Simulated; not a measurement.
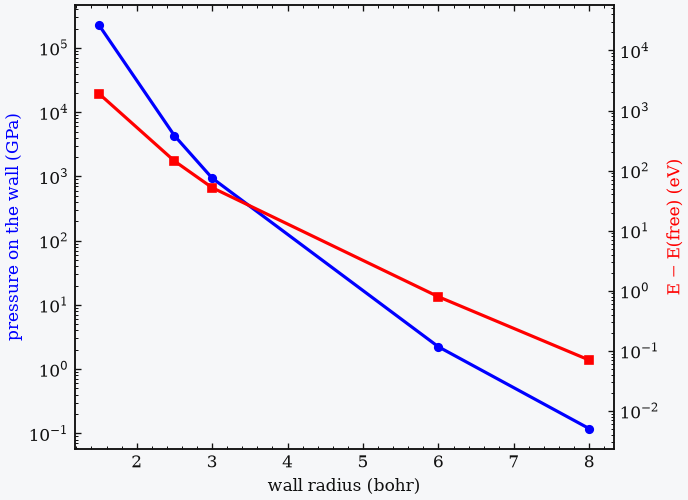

Fm⁺ (Z = 100, 99 electrons); electrons: [Rn] 5f12 7s1. It is put inside a hard spherical wall of varying radius. All numbers are computed, not measured: scalar-relativistic Kohn-Sham, r2SCAN, spin-unpolarised, spherical densities, finite nucleus (the in-house radial solver). The plot shows the pressure on the wall (left axis) and the energy above the free species (right axis).

How do pressure and energy grow as the wall closes in?

The pressure grows from 0.12 GPa at 8 bohr through 940 GPa at 3 bohr to 230000 GPa at 1.5 bohr, and the energy above the free species from 0.0699 eV through 52.0 eV to 1906 eV. The pressure is −dE/dV with V = 4πR³/3.

Cost: 8 timed runs behind this took 0.15 to 0.33 s of wall time each (median 0.18 s), on one thread (processor not recorded).
